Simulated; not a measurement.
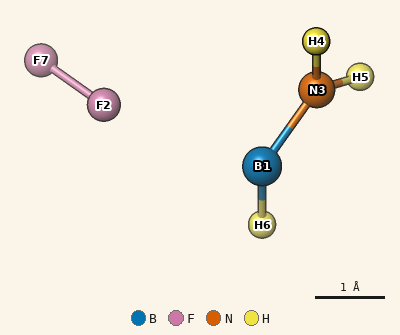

BNH3F2 (multiplicity 2), before the relaxation. The picture is a ball-and-stick view, seen at a tilt.

The run was meant to prepare an end point of a later path (reaction) calculation, from a guessed geometry; whether the relaxed structure still is that end point isn't judged here.

All numbers below come from an electronic-structure code, UHF/def2-SVP.

Input
```yaml
crystal:
  periodic: [false, false, false]
  atoms:
    - { symbol: B, position_ang: [-0.049089, -0.350189, -0.529097] }
    - { symbol: F, position_ang: [-0.03243, -0.325097, 2.005592] }
    - { symbol: "N", position_ang: [1.25243, -0.029048, -0.865462] }
    - { symbol: H, position_ang: [2.022901, -0.654644, -0.733257] }
    - { symbol: H, position_ang: [1.516123, 0.858395, -1.253102] }
    - { symbol: H, position_ang: [-0.979898, 0.393056, -0.678956] }
    - { symbol: F, position_ang: [0.184363, 0.107527, 3.184282] }
magnetization:
  spin_polarized: true
  initial_magnetization: 1
basis:
  gaussian: { orbitals: def2-SVP }
hamiltonian:
  xc: hf
relax:
  f_tol: 0.03
  max_steps: 50
```

Launched with:
```bash
dft run input.yaml --threads 1 --pin off --max-ram 2048MiB --backend cpu --events-out ev --progress --plain --runs-dir out
```

> What does the optimiser find from here?

The atom that moves furthest after the best rigid fit is F2 (1.38 Å). By element the largest moves are F 1.38 Å, B 0.53 Å, H 0.42 Å, N 0.20 Å. Near-neighbour distances that change, for instance: F2–F7 1.274 → 2.843 Å, B1–F2 2.535 → 1.330 Å, B1–N3 1.382 → 1.389 Å. New bonds form, among them: B1–F2 (2.53 → 1.33 Å). Bonds break, among them: F2–F7 (1.27 → 2.84 Å). After 33 accepted moves (36 points after the start) the energy has fallen by 7.451 eV. Largest force component: 3.6 eV/Å at the start, 0.016 eV/Å at the end. The line search rejected the trial steps at points 9, 22, 28 of the run, counted from 0. The forces were under the threshold at step 13 (counted from 0), but the run went on from there.

Step by step:

```
step  E − E(0), eV  largest force component, eV/Å      note
   0        0.0000                         3.6364          
   1       -0.2002                         0.5003          
   2       -0.2347                         0.7293          
   3       -0.3704                         1.9892          
   4       -0.8346                         2.4648          
   5       -1.2994                         1.7480          
   6       -1.5966                         1.8704          
   7       -1.7456                         0.2143          
   8       -1.7759                         0.4250          
   9       -1.7185                         1.2116  rejected
  10       -1.7940                         0.0491          
  11       -1.7940                         0.0483          
  13       -1.7972                         0.0109          
  14       -1.8032                         0.0904          
  15       -1.8428                         0.6765          
  17       -2.5542                         2.7958          
  18       -3.8969                         4.7775          
  20       -6.8591                         3.4857          
  21       -7.2247                         2.4131          
  22       -7.1708                         3.7445  rejected
  24       -7.4325                         0.3542          
  25       -7.4405                         0.1420          
  26       -7.4421                         0.0784          
  28       -7.4462                         0.1469  rejected
  29       -7.4484                         0.0434          
  31       -7.4493                         0.0653          
  32       -7.4499                         0.1111          
  33       -7.4505                         0.1197          
  35       -7.4511                         0.0698          
  36       -7.4513                         0.0161
```

Final geometry:

```xyz
7

B     0.0123   -0.1671   -0.0328
F    -0.1251   -1.1256    0.8794
N     1.2374   -0.0051   -0.6680
H     2.0327   -0.5745   -0.4618
H     1.3967    0.6957   -1.3598
H    -0.9297    0.5268   -0.2873
F     0.2902    0.6498    3.0603
```

The end point in the same view:

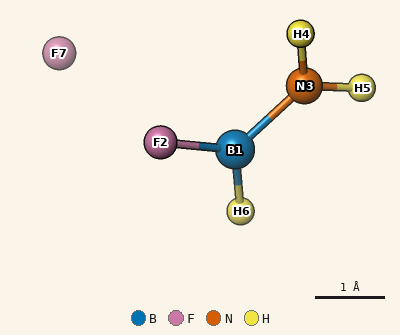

Limits of the set-up: the start holds two separate molecules, 2.5 Å apart at their closest, whose relative position is a soft coordinate and is computed without a dispersion correction; Hartree-Fock leaves out electron correlation.

Cost: the run behind this (7 atoms in its input) needed 92 s on one thread of Arm Neoverse V2, with a peak memory of 0.17 GiB. The host was shared with other jobs. The program was a development build.
